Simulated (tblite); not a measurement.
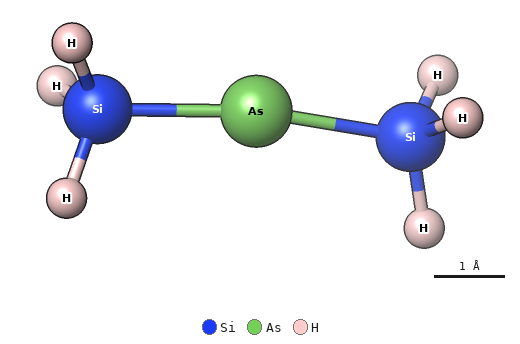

*The starting structure (ball-and-stick view, seen at a tilt).*

Bond lengths as drawn: As–Si 2.31 Å and H–Si 1.40 to 1.44 Å.

# Geometry relaxation of Si₂AsH₆

The run: geometry relaxation of Si₂AsH₆, multiplicity 2, SMILES [SiH3][As][SiH3]. Method and program: GFN2-xTB geometry optimisation, gas phase (tblite 0.8.0).

### Log
```
step      E/eV     max force
  0    -239.41947    1.869
  1    -239.60053    1.083
  2    -239.70558    1.292
  3    -239.76762    1.484
  4    -239.92130    1.465
  5    -240.01603    1.252
  6    -240.12593    1.078
  7    -240.28556    0.963
  8    -240.31141    0.596
  9    -240.33339    0.459
 10    -240.41344    0.479
 11    -240.43070    0.435
 12    -240.44835    0.411
 13    -240.46672    0.482
 14    -240.53076    0.799
 15    -240.60530    0.862
 16    -240.66165    0.680
 17    -240.69789    0.606
 18    -240.73461    0.389
 19    -240.76001    0.556
 20    -240.79518    0.725
 21    -240.85384    0.838
 22    -240.90334    0.724
 23    -240.94043    0.444
 24    -240.96166    0.458
 25    -240.97148    0.316
 26    -240.97684    0.234
 27    -240.98105    0.158
 28    -240.98287    0.147
 29    -240.98589    0.103
 30    -240.98746    0.113
 31    -240.98938    0.163
 32    -240.99046    0.121
 33    -240.99110    0.073
 34    -240.99135    0.035
 35    -240.99145    0.024
 36    -240.99152    0.024
 37    -240.99158    0.020
 38    -240.99164    0.022
 39    -240.99170    0.022
 40    -240.99176    0.024
 41    -240.99182    0.025
 42    -240.99188    0.019
 43    -240.99191    0.015
 44    -240.99193    0.013
 45    -240.99195    0.013
 46    -240.99197    0.017
 47    -240.99201    0.028
 48    -240.99207    0.032
 49    -240.99214    0.023
 50    -240.99219    0.019
 51    -240.99223    0.021
 52    -240.99231    0.045
 53    -240.99253    0.082
 54    -240.99313    0.140
 55    -240.99394    0.185
 56    -240.99516    0.149
 57    -240.99645    0.091
 58    -240.99449    0.217
 59    -240.99737    0.041
 60    -240.99761    0.042
 61    -240.99787    0.084
 62    -240.99809    0.059
 63    -240.99860    0.039
 64    -240.99995    0.068
 65    -241.00189    0.066
 66    -241.00225    0.061
 67    -241.00253    0.045
 68    -241.00273    0.030
 69    -241.00280    0.026
 70    -241.00296    0.023
 71    -241.00313    0.028
 72    -241.00329    0.026
 73    -241.00338    0.028
 74    -241.00343    0.024
 75    -241.00346    0.020
 76    -241.00348    0.014
 77    -241.00351    0.016
 78    -241.00355    0.022
 79    -241.00360    0.022
 80    -241.00365    0.014
 81    -241.00367    0.006
```

### Trajectory as extended XYZ (Å, eV, eV/Å), 11 of the 28 frames kept, from step=0 to step=81
```
9
Properties=species:S:1:pos:R:3:forces:R:3 step=0 energy=-239.41947
Si   -1.6628   -1.4351   -1.0960    1.4320   0.5240   0.8280
As   -0.2708   -0.0872    0.1644   -0.2740  -0.4020   0.8640
Si    1.2380    1.4251    1.0388   -1.3670  -0.5350  -1.1560
H    -1.0062   -2.6979   -1.2892    0.2610  -0.5700  -0.0820
H    -2.8732   -1.6339   -0.3847   -0.8720  -0.1200   0.5620
H    -1.9223   -0.8417   -2.3322   -0.4290   0.6090  -1.5630
H     1.1483    1.4052    2.4475   -0.1530  -0.0600   1.2120
H     0.9238    2.7276    0.5568   -0.1430   0.9230  -0.2460
H     2.5389    1.0823    0.6599    1.5450  -0.3690  -0.4190
9
Properties=species:S:1:pos:R:3:forces:R:3 step=9 energy=-240.33339
Si   -1.5765   -1.3421   -1.1408    0.1800   0.1920   0.3550
As   -0.4039   -0.3122    0.6448    0.0120  -0.0380   0.0450
Si    1.2048    1.4153    0.9181   -0.3170  -0.3320   0.0160
H    -0.9803   -2.6874   -1.3045    0.0100   0.2090  -0.1240
H    -2.8296   -1.5967   -0.3943    0.0240   0.0530  -0.1880
H    -1.9579   -0.8144   -2.4721    0.2070  -0.0080   0.2370
H     1.1178    1.3947    2.3964    0.1080   0.1250  -0.1190
H     0.9265    2.8143    0.5164    0.0530  -0.2850  -0.1060
H     2.6130    1.0729    0.6016   -0.2780   0.0850  -0.1160
9
Properties=species:S:1:pos:R:3:forces:R:3 step=15 energy=-240.60530
Si   -1.4989   -1.2413   -0.9785    0.6260  -0.2180   0.2410
As   -0.4744   -0.4948    0.9657   -0.0210   0.0210  -0.0120
Si    1.0478    1.2464    0.9256   -0.0680   0.4790  -0.2220
H    -0.8659   -2.5032   -1.3906    0.0490  -0.1590   0.2000
H    -2.8376   -1.5181   -0.5242   -0.5380  -0.1940   0.1850
H    -1.6769   -0.6579   -2.2771    0.0360   0.7130  -0.4840
H     1.1959    1.5075    2.3607    0.0530   0.0340   0.0620
H     0.8422    2.5793    0.2983   -0.4140  -0.2400   0.0820
H     2.3816    1.0264    0.3854    0.2760  -0.4350  -0.0530
9
Properties=species:S:1:pos:R:3:forces:R:3 step=24 energy=-240.96166
Si   -1.3533   -1.1238   -0.8274    0.1360  -0.0880  -0.1230
As   -0.5307   -0.6138    1.2824   -0.3280  -0.2940  -0.0030
Si    0.9085    1.0985    0.8613    0.0680   0.4500  -0.0520
H    -0.7330   -2.3695   -1.3310    0.0520   0.1640   0.0120
H    -2.7696   -1.4888   -0.7240   -0.0870   0.1040   0.0260
H    -1.2196   -0.1036   -1.8925   -0.0050  -0.1390   0.2160
H     1.3369    1.6723    2.1465   -0.0210  -0.0050  -0.0470
H     0.3475    2.2148    0.0652    0.0650  -0.1650   0.0830
H     2.1272    0.6582    0.1848    0.1210  -0.0280  -0.1100
9
Properties=species:S:1:pos:R:3:forces:R:3 step=33 energy=-240.99110
Si   -1.3255   -1.1221   -0.7901    0.0330  -0.0180   0.0620
As   -0.5825   -0.6541    1.3525   -0.0250  -0.0080  -0.0110
Si    0.8768    1.0626    0.8493    0.0060   0.0070  -0.0030
H    -0.6562   -2.3077   -1.3483   -0.0060   0.0170   0.0080
H    -2.7629   -1.4238   -0.7694    0.0100  -0.0020   0.0000
H    -1.1225   -0.0328   -1.7492   -0.0080   0.0280  -0.0340
H     1.3532    1.7082    2.0793   -0.0200  -0.0280  -0.0140
H     0.2673    2.1119    0.0215   -0.0120   0.0160  -0.0040
H     2.0661    0.6022    0.1197    0.0210  -0.0120  -0.0060
9
Properties=species:S:1:pos:R:3:forces:R:3 step=42 energy=-240.99188
Si   -1.3208   -1.1188   -0.7852   -0.0050   0.0120   0.0090
As   -0.5881   -0.6482    1.3557   -0.0090  -0.0020  -0.0020
Si    0.8768    1.0603    0.8419    0.0080   0.0060   0.0060
H    -0.6491   -2.3003   -1.3442    0.0110  -0.0090   0.0000
H    -2.7572   -1.4237   -0.7656   -0.0010  -0.0100   0.0000
H    -1.1270   -0.0317   -1.7516   -0.0030   0.0110  -0.0050
H     1.3450    1.6951    2.0801    0.0010  -0.0070  -0.0170
H     0.2652    2.1138    0.0189    0.0090  -0.0040   0.0040
H     2.0691    0.5978    0.1154   -0.0110   0.0040   0.0050
9
Properties=species:S:1:pos:R:3:forces:R:3 step=48 energy=-240.99207
Si   -1.3205   -1.1141   -0.7843    0.0090  -0.0260  -0.0160
As   -0.5963   -0.6457    1.3579    0.0060   0.0140   0.0090
Si    0.8750    1.0571    0.8408   -0.0130  -0.0040  -0.0030
H    -0.6390   -2.2950   -1.3393   -0.0080   0.0260   0.0060
H    -2.7545   -1.4299   -0.7654   -0.0030  -0.0060  -0.0090
H    -1.1295   -0.0246   -1.7497   -0.0080  -0.0050   0.0030
H     1.3468    1.6907    2.0760    0.0100   0.0090   0.0120
H     0.2673    2.1117    0.0169    0.0010   0.0020   0.0020
H     2.0645    0.5941    0.1125    0.0070  -0.0110  -0.0040
9
Properties=species:S:1:pos:R:3:forces:R:3 step=57 energy=-240.99645
Si   -1.3403   -1.0938   -0.7782   -0.0380   0.0490   0.0670
As   -0.7345   -0.5159    1.3791   -0.0460  -0.0180  -0.0250
Si    0.8780    1.0405    0.8352    0.0620   0.0040  -0.0100
H    -0.4727   -2.1618   -1.2864    0.0230  -0.0410  -0.0590
H    -2.7186   -1.6016   -0.8135    0.0340  -0.0100   0.0250
H    -1.2799    0.0118   -1.7423    0.0150   0.0010  -0.0060
H     1.4205    1.6347    2.0629    0.0000  -0.0030  -0.0110
H     0.3420    2.1417    0.0234    0.0020   0.0150  -0.0100
H     2.0195    0.4886    0.0852   -0.0510   0.0040   0.0300
9
Properties=species:S:1:pos:R:3:forces:R:3 step=66 energy=-241.00225
Si   -1.3570   -1.0724   -0.7723   -0.0050   0.0020   0.0090
As   -0.9288   -0.3133    1.3689    0.0230  -0.0020  -0.0370
Si    0.8743    1.0299    0.8296    0.0120   0.0030   0.0230
H    -0.3002   -1.9670   -1.2688   -0.0100   0.0070  -0.0020
H    -2.6125   -1.8369   -0.8043    0.0460   0.0390   0.0060
H    -1.4758    0.0182   -1.7519   -0.0190  -0.0280   0.0040
H     1.4982    1.5321    2.0609   -0.0230   0.0080  -0.0180
H     0.4793    2.2013    0.0318    0.0060  -0.0120   0.0130
H     1.9363    0.3524    0.0713   -0.0310  -0.0160   0.0020
9
Properties=species:S:1:pos:R:3:forces:R:3 step=72 energy=-241.00329
Si   -1.3569   -1.0708   -0.7779    0.0180  -0.0130   0.0030
As   -0.9545   -0.2716    1.3515    0.0090  -0.0070  -0.0100
Si    0.8777    1.0368    0.8346    0.0150  -0.0190   0.0100
H    -0.2840   -1.9416   -1.2826    0.0020   0.0180   0.0140
H    -2.5844   -1.8744   -0.7817   -0.0090   0.0080   0.0000
H    -1.5276   -0.0035   -1.7728   -0.0120   0.0040  -0.0090
H     1.5029    1.5184    2.0721   -0.0060   0.0050  -0.0030
H     0.5216    2.2239    0.0445   -0.0040   0.0030  -0.0090
H     1.9190    0.3272    0.0776   -0.0130   0.0010   0.0040
9
Properties=species:S:1:pos:R:3:forces:R:3 step=81 energy=-241.00367
Si   -1.3557   -1.0635   -0.7757   -0.0030   0.0010   0.0030
As   -0.9669   -0.2613    1.3544   -0.0010   0.0010   0.0000
Si    0.8749    1.0309    0.8341    0.0020  -0.0020   0.0030
H    -0.2587   -1.9069   -1.2721    0.0000   0.0000  -0.0030
H    -2.5693   -1.8881   -0.7841    0.0020  -0.0020   0.0020
H    -1.5502   -0.0014   -1.7724   -0.0020   0.0040  -0.0030
H     1.5090    1.5123    2.0668   -0.0030   0.0030  -0.0020
H     0.5290    2.2184    0.0388    0.0000  -0.0060  -0.0010
H     1.9018    0.3038    0.0755    0.0060   0.0010   0.0010
```

This output came from the following input.

### Input
```
{"job": {"kind": "relax", "xc": "GFN2-xTB", "basis": "xTB"}, "charge": 0, "multiplicity": 2}
Si    -1.662825    -1.435141    -1.095984
As    -0.270789    -0.087240     0.164447
Si     1.238009     1.425079     1.038765
H     -1.006166    -2.697923    -1.289194
H     -2.873161    -1.633862    -0.384658
H     -1.922259    -0.841654    -2.332190
H      1.148256     1.405157     2.447508
H      0.923820     2.727607     0.556763
H      2.538933     1.082260     0.659895
```

The first line tells a small driver script what to run in tblite; the rest is the geometry in Å.

Launch command:
```bash
OMP_NUM_THREADS=1 python <driver script> task.json out
```

### Key numbers

| quantity | value |
| --- | --- |
| outcome | converged |
| total energy | −241.0037 eV |
| hardware | 1 CPU thread, shared host |
| wall time | 0.64 s |
| peak memory | 0.18 GiB |

Hardware: one thread of Arm Neoverse V2. The machine was shared with other jobs.
